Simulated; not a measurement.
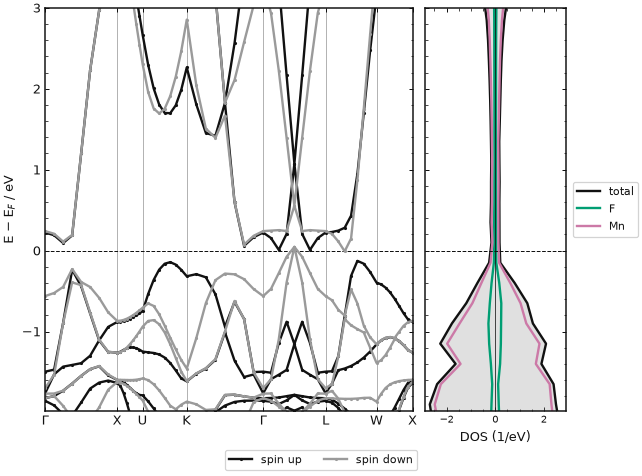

Band structure and density of states. Energies are counted from the Fermi level. The path runs straight from each named point to the next. The partial curves are projected on Löwdin-orthogonalised atomic shells. Spin-down states are drawn negative.

### Which Bravais lattice do the labels of the path belong to?

A face-centred cubic lattice: the path Γ–X–U–K–Γ–L–W–X runs through the special points of its Brillouin zone.

Structure: MnF, space group F-43m, 4 atoms in the cell.

Level of theory: DFT with r2SCAN, PAW plane waves, Ueff = 6.46 eV on Mn d, spin-polarised, 7×7×7 k mesh, 500 eV cutoff, Fermi-Dirac smearing of 0.1 eV.

### Is there a gap at the Fermi level?

A metal: bands cross the Fermi level along this path.

### What carries the states at the Fermi level?

By projected weight, the states within 0.3 eV of the Fermi level are Mn (75 %) and F (25 %).

The structure was built from a prototype or by substitution, so it need not be a known phase. The cell is at 81 GPa in this functional.

Time and hardware: the run behind this (4 atoms in its input) took 3 min of wall time on one thread (processor not recorded). The program was a development build.
